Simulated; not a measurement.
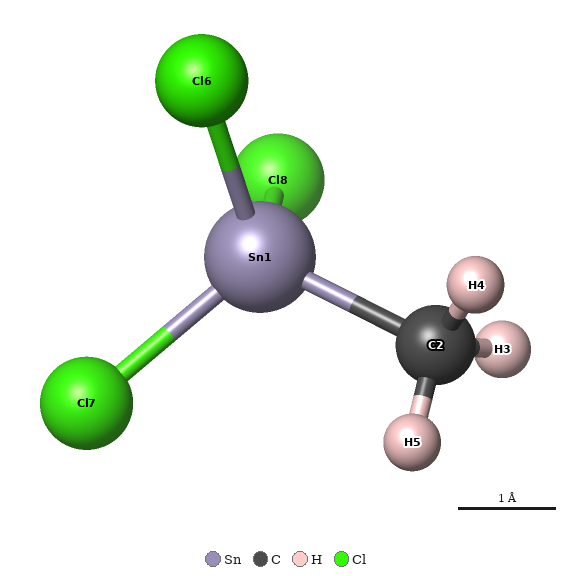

The starting structure (ball-and-stick view, seen at a tilt; atoms are numbered from 1 in the order of the input). Sticks mark near contacts. Bond lengths as drawn: Cl–Sn 2.36 Å, C–H 1.11 Å and C–Sn 2.15 Å.

## Run report: CH3Cl3Sn, molecular dynamics (part 1 of 3)

System: CH3Cl3Sn.
Method: RKS PBE/def2-SVP.

It belongs to a series of runs on one base structure; here: dynamics from the start. Figures and captions count atoms from 1; the log counts them from 0 in places.

### The input
```yaml
crystal:
  periodic: [false, false, false]
  atoms:
    - { symbol: Sn, position_ang: [0.000533, -0.000244, 0.036615] }
    - { symbol: C, position_ang: [0.000347, -4.9e-05, 2.190477] }
    - { symbol: H, position_ang: [-0.722111, -0.766354, 2.527772] }
    - { symbol: H, position_ang: [1.025097, -0.242371, 2.528293] }
    - { symbol: H, position_ang: [-0.302263, 1.008683, 2.527826] }
    - { symbol: Cl, position_ang: [2.180936, -0.257713, -0.834711] }
    - { symbol: Cl, position_ang: [-0.866329, 2.016287, -0.836289] }
    - { symbol: Cl, position_ang: [-1.31381, -1.758239, -0.835982] }
basis:
  gaussian: { orbitals: def2-SVP }
hamiltonian:
  xc: pbe
md:
  timestep: 0.25
  n_steps: 150
  ensemble: nvt_nose_hoover
  temperature: 200.0
  initial_velocities: maxwell_boltzmann
  seed: 538208
  nose_hoover: { tau: 20.0, chain_length: 3 }
```

Run as:
```bash
dft run input.yaml --threads 2 --pin off --max-ram 3072MiB --backend cpu --events-out ev --progress --plain --runs-dir out
```

### What the program printed
```
Engine: dft, aarch64-unknown-linux-gnu
Functional definition: PBE
  parameter kappa = 0.804
  parameter beta = 0.06672455060314922
  exchange = pbe_x(kappa = kappa, mu = beta*pi^2/3)
  correlation = pbe_c(beta = beta)
1208 factors; their error is unknown
mean field evaluation 1: about -44451.7107 eV, gradient 5.5e1 eV
mean field evaluation 2: about -44436.1593 eV, gradient 8.2e1 eV
mean field evaluation 4: about -44459.3708 eV, gradient 7.6e0 eV
mean field evaluation 8: about -44459.5352 eV, gradient 2.9e-1 eV
mean field evaluation 16: about -44459.4847 eV, gradient 1.4e-4 eV
mean field -44459.48467771 eV, -1633.8559261847 hartree, gradient 2.3e-5 eV, S^2 0.000000; 0 other end points of the search recorded, 0 dependent functions left out
the calculation of the forces begins
reference -44459.48471623 eV, -1633.8559276003 hartree; 41, 41 occupied and 68, 68 virtual orbitals, 1208 factors
md step     0: t =     0.00 fs  T =   200.0 K  F+E_penalty+E_count = -44459.48467771 eV  E_kin = 0.155112 eV  conserved = -44459.32956571 eV  (26 SCF iters)
these checks for a lower state are left out or cut short: starts, cluster_reference, orbital_swaps, neighbouring_geometries, increment
1208 factors; their error is unknown
mean field -44459.48428836 eV, -1633.8559118762 hartree, gradient 2.5e-5 eV, S^2 0.000000; 0 other end points of the search recorded, 0 dependent functions left out
the calculation of the forces begins
reference -44459.48432689 eV, -1633.8559132923 hartree; 41, 41 occupied and 68, 68 virtual orbitals, 1208 factors
md step     1: t =     0.25 fs  T =   199.5 K  F+E_penalty+E_count = -44459.48428836 eV  E_kin = 0.154724 eV  conserved = -44459.32956424 eV  (21 SCF iters)
[... from here on the SCF iterations and repeated set-up lines of each step are left out, up to the last step ...]
md step     2: t =     0.50 fs  T =   197.7 K  F+E_penalty+E_count = -44459.48291001 eV  E_kin = 0.153352 eV  conserved = -44459.32955849 eV  (21 SCF iters)
md step     3: t =     0.75 fs  T =   194.8 K  F+E_penalty+E_count = -44459.48063439 eV  E_kin = 0.151087 eV  conserved = -44459.32954873 eV  (21 SCF iters)
md step     4: t =     1.00 fs  T =   190.9 K  F+E_penalty+E_count = -44459.47761637 eV  E_kin = 0.148084 eV  conserved = -44459.32953565 eV  (22 SCF iters)
md step     5: t =     1.25 fs  T =   186.4 K  F+E_penalty+E_count = -44459.47406284 eV  E_kin = 0.144549 eV  conserved = -44459.32952032 eV  (21 SCF iters)
md step     6: t =     1.50 fs  T =   181.5 K  F+E_penalty+E_count = -44459.47021598 eV  E_kin = 0.140726 eV  conserved = -44459.32950408 eV  (21 SCF iters)
md step     7: t =     1.75 fs  T =   176.5 K  F+E_penalty+E_count = -44459.46633203 eV  E_kin = 0.136868 eV  conserved = -44459.32948841 eV  (22 SCF iters)
md step     8: t =     2.00 fs  T =   171.8 K  F+E_penalty+E_count = -44459.46265769 eV  E_kin = 0.133223 eV  conserved = -44459.32947484 eV  (21 SCF iters)
md step     9: t =     2.25 fs  T =   167.6 K  F+E_penalty+E_count = -44459.45940657 eV  E_kin = 0.130003 eV  conserved = -44459.32946468 eV  (21 SCF iters)
md step    10: t =     2.50 fs  T =   164.2 K  F+E_penalty+E_count = -44459.45673847 eV  E_kin = 0.127368 eV  conserved = -44459.32945891 eV  (22 SCF iters)
md step    11: t =     2.75 fs  T =   161.7 K  F+E_penalty+E_count = -44459.45474412 eV  E_kin = 0.125408 eV  conserved = -44459.32945804 eV  (21 SCF iters)
md step    12: t =     3.00 fs  T =   160.1 K  F+E_penalty+E_count = -44459.45343726 eV  E_kin = 0.124137 eV  conserved = -44459.32946202 eV  (21 SCF iters)
md step    13: t =     3.25 fs  T =   159.2 K  F+E_penalty+E_count = -44459.45275515 eV  E_kin = 0.123495 eV  conserved = -44459.32947029 eV  (21 SCF iters)
md step    14: t =     3.50 fs  T =   159.0 K  F+E_penalty+E_count = -44459.45256739 eV  E_kin = 0.123352 eV  conserved = -44459.32948184 eV  (21 SCF iters)
md step    15: t =     3.75 fs  T =   159.3 K  F+E_penalty+E_count = -44459.45269173 eV  E_kin = 0.123527 eV  conserved = -44459.32949531 eV  (21 SCF iters)
md step    16: t =     4.00 fs  T =   159.6 K  F+E_penalty+E_count = -44459.45291494 eV  E_kin = 0.123808 eV  conserved = -44459.32950923 eV  (21 SCF iters)
md step    17: t =     4.25 fs  T =   159.9 K  F+E_penalty+E_count = -44459.45301601 eV  E_kin = 0.123977 eV  conserved = -44459.32952215 eV  (22 SCF iters)
md step    18: t =     4.50 fs  T =   159.7 K  F+E_penalty+E_count = -44459.45278906 eV  E_kin = 0.123827 eV  conserved = -44459.32953292 eV  (22 SCF iters)
md step    19: t =     4.75 fs  T =   158.8 K  F+E_penalty+E_count = -44459.45206278 eV  E_kin = 0.123189 eV  conserved = -44459.32954036 eV  (22 SCF iters)
md step    20: t =     5.00 fs  T =   157.2 K  F+E_penalty+E_count = -44459.45071640 eV  E_kin = 0.121943 eV  conserved = -44459.32954399 eV  (21 SCF iters)
md step    21: t =     5.25 fs  T =   154.8 K  F+E_penalty+E_count = -44459.44868867 eV  E_kin = 0.120026 eV  conserved = -44459.32954366 eV  (21 SCF iters)
md step    22: t =     5.50 fs  T =   151.4 K  F+E_penalty+E_count = -44459.44598122 eV  E_kin = 0.117440 eV  conserved = -44459.32953950 eV  (21 SCF iters)
md step    23: t =     5.75 fs  T =   147.3 K  F+E_penalty+E_count = -44459.44265621 eV  E_kin = 0.114246 eV  conserved = -44459.32953202 eV  (21 SCF iters)
md step    24: t =     6.00 fs  T =   142.6 K  F+E_penalty+E_count = -44459.43882887 eV  E_kin = 0.110559 eV  conserved = -44459.32952193 eV  (27 SCF iters)
md step    25: t =     6.25 fs  T =   137.4 K  F+E_penalty+E_count = -44459.43465649 eV  E_kin = 0.106534 eV  conserved = -44459.32951013 eV  (21 SCF iters)
md step    26: t =     6.50 fs  T =   132.0 K  F+E_penalty+E_count = -44459.43032473 eV  E_kin = 0.102356 eV  conserved = -44459.32949748 eV  (21 SCF iters)
md step    27: t =     6.75 fs  T =   126.6 K  F+E_penalty+E_count = -44459.42603315 eV  E_kin = 0.098224 eV  conserved = -44459.32948494 eV  (21 SCF iters)
md step    28: t =     7.00 fs  T =   121.6 K  F+E_penalty+E_count = -44459.42198036 eV  E_kin = 0.094335 eV  conserved = -44459.32947337 eV  (21 SCF iters)
md step    29: t =     7.25 fs  T =   117.2 K  F+E_penalty+E_count = -44459.41835032 eV  E_kin = 0.090874 eV  conserved = -44459.32946354 eV  (22 SCF iters)
md step    30: t =     7.50 fs  T =   113.5 K  F+E_penalty+E_count = -44459.41530016 eV  E_kin = 0.087997 eV  conserved = -44459.32945601 eV  (21 SCF iters)
md step    31: t =     7.75 fs  T =   110.7 K  F+E_penalty+E_count = -44459.41295048 eV  E_kin = 0.085825 eV  conserved = -44459.32945137 eV  (22 SCF iters)
md step    32: t =     8.00 fs  T =   108.9 K  F+E_penalty+E_count = -44459.41137751 eV  E_kin = 0.084436 eV  conserved = -44459.32944967 eV  (20 SCF iters)
md step    33: t =     8.25 fs  T =   108.1 K  F+E_penalty+E_count = -44459.41060921 eV  E_kin = 0.083860 eV  conserved = -44459.32945112 eV  (21 SCF iters)
md step    34: t =     8.50 fs  T =   108.4 K  F+E_penalty+E_count = -44459.41062316 eV  E_kin = 0.084076 eV  conserved = -44459.32945563 eV  (21 SCF iters)
md step    35: t =     8.75 fs  T =   109.6 K  F+E_penalty+E_count = -44459.41134790 eV  E_kin = 0.085014 eV  conserved = -44459.32946297 eV  (20 SCF iters)
md step    36: t =     9.00 fs  T =   111.6 K  F+E_penalty+E_count = -44459.41266693 eV  E_kin = 0.086561 eV  conserved = -44459.32947266 eV  (21 SCF iters)
md step    37: t =     9.25 fs  T =   114.2 K  F+E_penalty+E_count = -44459.41442571 eV  E_kin = 0.088564 eV  conserved = -44459.32948416 eV  (22 SCF iters)
md step    38: t =     9.50 fs  T =   117.1 K  F+E_penalty+E_count = -44459.41644079 eV  E_kin = 0.090843 eV  conserved = -44459.32949674 eV  (21 SCF iters)
md step    39: t =     9.75 fs  T =   120.2 K  F+E_penalty+E_count = -44459.41851149 eV  E_kin = 0.093197 eV  conserved = -44459.32950956 eV  (22 SCF iters)
md step    40: t =    10.00 fs  T =   123.0 K  F+E_penalty+E_count = -44459.42043315 eV  E_kin = 0.095425 eV  conserved = -44459.32952172 eV  (22 SCF iters)
md step    41: t =    10.25 fs  T =   125.5 K  F+E_penalty+E_count = -44459.42201161 eV  E_kin = 0.097331 eV  conserved = -44459.32953230 eV  (22 SCF iters)
md step    42: t =    10.50 fs  T =   127.3 K  F+E_penalty+E_count = -44459.42307790 eV  E_kin = 0.098747 eV  conserved = -44459.32954041 eV  (21 SCF iters)
md step    43: t =    10.75 fs  T =   128.3 K  F+E_penalty+E_count = -44459.42350227 eV  E_kin = 0.099542 eV  conserved = -44459.32954529 eV  (21 SCF iters)
md step    44: t =    11.00 fs  T =   128.5 K  F+E_penalty+E_count = -44459.42320637 eV  E_kin = 0.099636 eV  conserved = -44459.32954635 eV  (22 SCF iters)
md step    45: t =    11.25 fs  T =   127.7 K  F+E_penalty+E_count = -44459.42217224 eV  E_kin = 0.099009 eV  conserved = -44459.32954332 eV  (22 SCF iters)
md step    46: t =    11.50 fs  T =   126.0 K  F+E_penalty+E_count = -44459.42044683 eV  E_kin = 0.097705 eV  conserved = -44459.32953611 eV  (22 SCF iters)
md step    47: t =    11.75 fs  T =   123.6 K  F+E_penalty+E_count = -44459.41814169 eV  E_kin = 0.095831 eV  conserved = -44459.32952537 eV  (22 SCF iters)
md step    48: t =    12.00 fs  T =   120.6 K  F+E_penalty+E_count = -44459.41542546 eV  E_kin = 0.093555 eV  conserved = -44459.32951182 eV  (22 SCF iters)
md step    49: t =    12.25 fs  T =   117.4 K  F+E_penalty+E_count = -44459.41251149 eV  E_kin = 0.091087 eV  conserved = -44459.32949661 eV  (22 SCF iters)
md step    50: t =    12.50 fs  T =   114.3 K  F+E_penalty+E_count = -44459.40963936 eV  E_kin = 0.088664 eV  conserved = -44459.32948111 eV  (26 SCF iters)
md step    51: t =    12.75 fs  T =   111.6 K  F+E_penalty+E_count = -44459.40705291 eV  E_kin = 0.086530 eV  conserved = -44459.32946694 eV  (21 SCF iters)
md step    52: t =    13.00 fs  T =   109.5 K  F+E_penalty+E_count = -44459.40497599 eV  E_kin = 0.084908 eV  conserved = -44459.32945552 eV  (21 SCF iters)
md step    53: t =    13.25 fs  T =   108.3 K  F+E_penalty+E_count = -44459.40358966 eV  E_kin = 0.083981 eV  conserved = -44459.32944806 eV  (22 SCF iters)
md step    54: t =    13.50 fs  T =   108.1 K  F+E_penalty+E_count = -44459.40301290 eV  E_kin = 0.083873 eV  conserved = -44459.32944540 eV  (22 SCF iters)
md step    55: t =    13.75 fs  T =   109.1 K  F+E_penalty+E_count = -44459.40328947 eV  E_kin = 0.084630 eV  conserved = -44459.32944782 eV  (21 SCF iters)
md step    56: t =    14.00 fs  T =   111.2 K  F+E_penalty+E_count = -44459.40438302 eV  E_kin = 0.086221 eV  conserved = -44459.32945518 eV  (22 SCF iters)
md step    57: t =    14.25 fs  T =   114.2 K  F+E_penalty+E_count = -44459.40618034 eV  E_kin = 0.088541 eV  conserved = -44459.32946644 eV  (22 SCF iters)
md step    58: t =    14.50 fs  T =   117.9 K  F+E_penalty+E_count = -44459.40850408 eV  E_kin = 0.091417 eV  conserved = -44459.32948050 eV  (22 SCF iters)
md step    59: t =    14.75 fs  T =   122.0 K  F+E_penalty+E_count = -44459.41113100 eV  E_kin = 0.094630 eV  conserved = -44459.32949586 eV  (22 SCF iters)
md step    60: t =    15.00 fs  T =   126.3 K  F+E_penalty+E_count = -44459.41381530 eV  E_kin = 0.097939 eV  conserved = -44459.32951094 eV  (22 SCF iters)
md step    61: t =    15.25 fs  T =   130.4 K  F+E_penalty+E_count = -44459.41631320 eV  E_kin = 0.101102 eV  conserved = -44459.32952427 eV  (22 SCF iters)
md step    62: t =    15.50 fs  T =   134.0 K  F+E_penalty+E_count = -44459.41840632 eV  E_kin = 0.103900 eV  conserved = -44459.32953461 eV  (22 SCF iters)
md step    63: t =    15.75 fs  T =   136.9 K  F+E_penalty+E_count = -44459.41992112 eV  E_kin = 0.106158 eV  conserved = -44459.32954113 eV  (22 SCF iters)
md step    64: t =    16.00 fs  T =   138.9 K  F+E_penalty+E_count = -44459.42074300 eV  E_kin = 0.107758 eV  conserved = -44459.32954339 eV  (22 SCF iters)
md step    65: t =    16.25 fs  T =   140.1 K  F+E_penalty+E_count = -44459.42082379 eV  E_kin = 0.108647 eV  conserved = -44459.32954137 eV  (22 SCF iters)
md step    66: t =    16.50 fs  T =   140.3 K  F+E_penalty+E_count = -44459.42018282 eV  E_kin = 0.108840 eV  conserved = -44459.32953543 eV  (21 SCF iters)
md step    67: t =    16.75 fs  T =   139.8 K  F+E_penalty+E_count = -44459.41890196 eV  E_kin = 0.108411 eV  conserved = -44459.32952625 eV  (21 SCF iters)
md step    68: t =    17.00 fs  T =   138.6 K  F+E_penalty+E_count = -44459.41711587 eV  E_kin = 0.107492 eV  conserved = -44459.32951468 eV  (21 SCF iters)
md step    69: t =    17.25 fs  T =   137.0 K  F+E_penalty+E_count = -44459.41499876 eV  E_kin = 0.106251 eV  conserved = -44459.32950172 eV  (21 SCF iters)
md step    70: t =    17.50 fs  T =   135.2 K  F+E_penalty+E_count = -44459.41274908 eV  E_kin = 0.104885 eV  conserved = -44459.32948840 eV  (22 SCF iters)
md step    71: t =    17.75 fs  T =   133.6 K  F+E_penalty+E_count = -44459.41057366 eV  E_kin = 0.103598 eV  conserved = -44459.32947566 eV  (21 SCF iters)
md step    72: t =    18.00 fs  T =   132.3 K  F+E_penalty+E_count = -44459.40867224 eV  E_kin = 0.102592 eV  conserved = -44459.32946437 eV  (22 SCF iters)
md step    73: t =    18.25 fs  T =   131.6 K  F+E_penalty+E_count = -44459.40722359 eV  E_kin = 0.102048 eV  conserved = -44459.32945524 eV  (22 SCF iters)
md step    74: t =    18.50 fs  T =   131.7 K  F+E_penalty+E_count = -44459.40637369 eV  E_kin = 0.102115 eV  conserved = -44459.32944884 eV  (28 SCF iters)
md step    75: t =    18.75 fs  T =   132.7 K  F+E_penalty+E_count = -44459.40622655 eV  E_kin = 0.102904 eV  conserved = -44459.32944557 eV  (22 SCF iters)
md step    76: t =    19.00 fs  T =   134.7 K  F+E_penalty+E_count = -44459.40683758 eV  E_kin = 0.104475 eV  conserved = -44459.32944551 eV  (22 SCF iters)
md step    77: t =    19.25 fs  T =   137.8 K  F+E_penalty+E_count = -44459.40821044 eV  E_kin = 0.106842 eV  conserved = -44459.32944871 eV  (22 SCF iters)
md step    78: t =    19.50 fs  T =   141.8 K  F+E_penalty+E_count = -44459.41029635 eV  E_kin = 0.109961 eV  conserved = -44459.32945501 eV  (22 SCF iters)
md step    79: t =    19.75 fs  T =   146.7 K  F+E_penalty+E_count = -44459.41299641 eV  E_kin = 0.113743 eV  conserved = -44459.32946405 eV  (22 SCF iters)
md step    80: t =    20.00 fs  T =   152.2 K  F+E_penalty+E_count = -44459.41616691 eV  E_kin = 0.118049 eV  conserved = -44459.32947544 eV  (22 SCF iters)
md step    81: t =    20.25 fs  T =   158.2 K  F+E_penalty+E_count = -44459.41962680 eV  E_kin = 0.122704 eV  conserved = -44459.32948829 eV  (22 SCF iters)
md step    82: t =    20.50 fs  T =   164.4 K  F+E_penalty+E_count = -44459.42316856 eV  E_kin = 0.127503 eV  conserved = -44459.32950195 eV  (22 SCF iters)
md step    83: t =    20.75 fs  T =   170.5 K  F+E_penalty+E_count = -44459.42657033 eV  E_kin = 0.132225 eV  conserved = -44459.32951549 eV  (21 SCF iters)
md step    84: t =    21.00 fs  T =   176.2 K  F+E_penalty+E_count = -44459.42961038 eV  E_kin = 0.136647 eV  conserved = -44459.32952796 eV  (23 SCF iters)
md step    85: t =    21.25 fs  T =   181.2 K  F+E_penalty+E_count = -44459.43208245 eV  E_kin = 0.140560 eV  conserved = -44459.32953838 eV  (23 SCF iters)
md step    86: t =    21.50 fs  T =   185.4 K  F+E_penalty+E_count = -44459.43381166 eV  E_kin = 0.143781 eV  conserved = -44459.32954584 eV  (23 SCF iters)
md step    87: t =    21.75 fs  T =   188.5 K  F+E_penalty+E_count = -44459.43466934 eV  E_kin = 0.146174 eV  conserved = -44459.32954953 eV  (28 SCF iters)
md step    88: t =    22.00 fs  T =   190.4 K  F+E_penalty+E_count = -44459.43458600 eV  E_kin = 0.147661 eV  conserved = -44459.32954889 eV  (28 SCF iters)
md step    89: t =    22.25 fs  T =   191.1 K  F+E_penalty+E_count = -44459.43356051 eV  E_kin = 0.148230 eV  conserved = -44459.32954367 eV  (28 SCF iters)
```

Cost: the PBE/def2-SVP dynamics run behind this (8 atoms in its input) took 5.6 min of wall time on 2 threads of Arm Neoverse V1, with a peak memory of 0.15 GiB. The host was shared with other jobs. The program was a development build.
